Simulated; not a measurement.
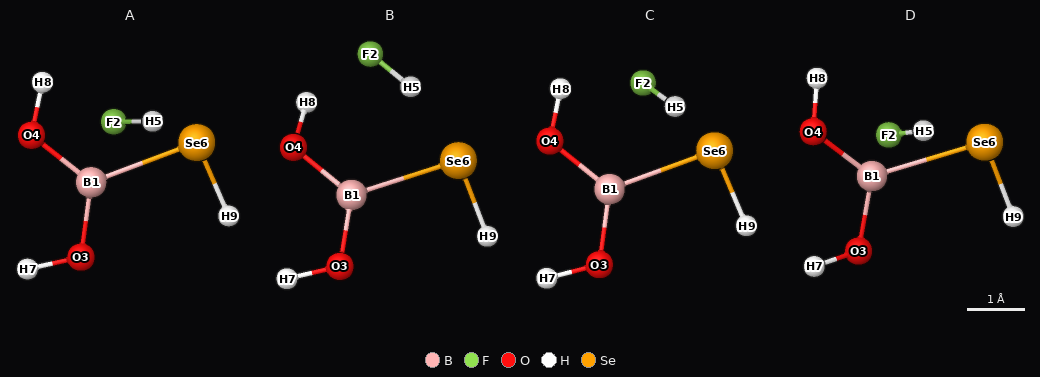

4 geometries from one relaxation of BH4SeO2F (started from a transition state, displaced along its imaginary mode), in shuffled order. Style: ball-and-stick. Shown at a tilt.

Method: RKS PBE0-D4/def2-TZVP. Set-up: force threshold 0.005 eV/Å; at most 200 steps.

Put them in the order of the run, from the start to the converged end.

D, A, C, B. They are steps 0, 5, 17, 32, at +3.902 eV, +0.116 eV, +0.065 eV relative to the last. The energy falls by 3.902 eV in 27 accepted moves (32 points after the start). Largest force component: 31 eV/Å at the start, 0.0018 eV/Å at the end. The line search rejected the trial steps at points 9, 11, 21, 25, 30 of the run, counted from 0. The largest move after the best rigid fit is that of F2, 1.43 Å. By element the largest moves are F 1.43 Å, O 0.96 Å, H 0.93 Å, B 0.40 Å, Se 0.40 Å. Among the contacts that change: B1–F2 2.028 → 3.291 Å, F2–Se6 2.700 → 3.107 Å, F2–H5 0.698 → 0.942 Å, H5–Se6 2.087 → 2.310 Å. Among the angles between lasting bonds that change: B1–O4–H8 118.1° → 115.2°, O3–B1–O4 118.9° → 121.7°, B1–Se6–H9 92.2° → 94.2°. Among other motions, groups turn about B1–O3 by about 30°, B1–Se6 by about 30°. Cost: 73 s on 8 threads of Oxide Virtual Turin-like (shared host).
